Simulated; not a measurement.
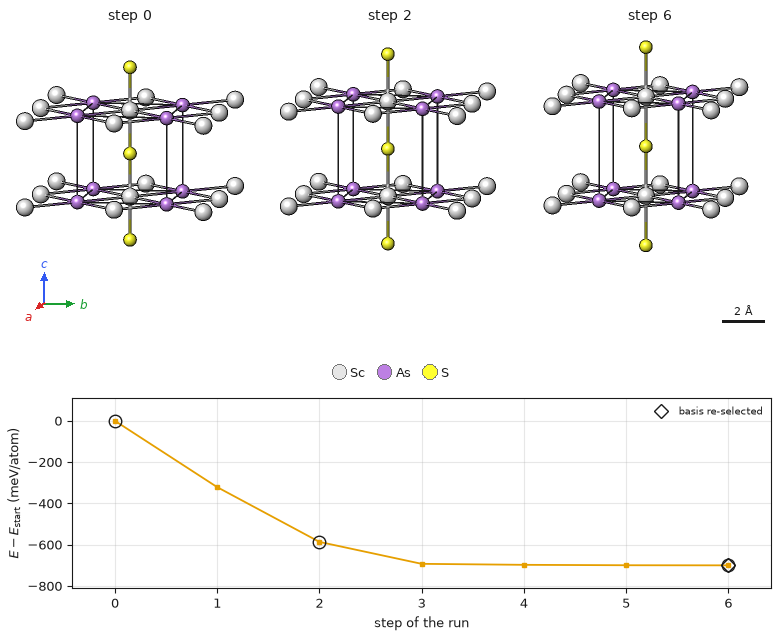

Frames of a relaxation of a crystal of ScAsS (a generated structure, set up in P4/mmm) (coarse preliminary run), marked on the history of the run. Style: ball-and-stick. Shown: the cell of the calculation, slightly off an axis.

These are results of DFT PBE, scalar-relativistic, plane waves, PAW, not measurements.

The input:
```yaml
crystal:
  lattice:
    - [4.37074418, 0.0, 0.0]
    - [0.0, 4.37074418, 0.0]
    - [0.0, 0.0, 4.20586149]
  atoms:
    - { symbol: Sc, position: [0.5, 0.5, 0.0] }
    - { symbol: As, position: [0.0, 0.0, 0.0] }
    - { symbol: S, position: [0.5, 0.5, 0.5] }
basis:
  ecutwfc: 420
kpoints:
  mp_grid: { grid: [4, 4, 4] }
hamiltonian:
  xc: pbe
scf:
  occupations: { method: gaussian, width: 0.1 }
  lower_state_search: "off"
output:
  forces: true
  stress: true
  eigenvalues: true
relax:
  adjacent_minimum: "off"
  f_tol: 0.04
  max_steps: 70
  cell: { stress_tol: 0.4 }
```

Launched with:
```bash
dft run input.yaml --threads 1 --pin off --max-ram 2560MiB --backend cpu --events-out ev --progress --plain --runs-dir out
```

Q: What happens along the run?

A: Over 5 accepted moves (6 points after the start) the energy falls by 700 meV per atom. All forces vanish by symmetry, so only the cell relaxes. Pressure: 10.34 GPa at the start and 0.03 GPa at the end. At 1 point the geometry stayed and the basis and grid were re-selected for the new cell (energy shift of 0.5 meV per atom at most each time). The atoms keep their places relative to the cell (all moves are under 0.005 Å). The drawn cell changes as follows: a = b 4.371 → 3.884 Å (−11.1 %), c 4.206 → 4.832 Å (+14.9 %); the volume changes by −9.3 %. Some distances before and after: Sc1–As2 3.091 → 2.747 Å, Sc1–S3 2.103 → 2.416 Å. The space group stays P4/mmm (No. 123). The run took 36 s on 1 thread of Intel(R) Xeon(R) Processor @ 2.50GHz (Skylake/Cascade Lake) (shared host), peak memory 0.4 GiB. Energy changes below include the shifts from bases selected anew. From step 0 to 2: volume −2.3 %, energy −586 meV per atom. From step 2 to 6: volume −7.1 %, energy −114 meV per atom.

Limits of the set-up: the k-point mesh may be coarse for a cell with partly filled bands.
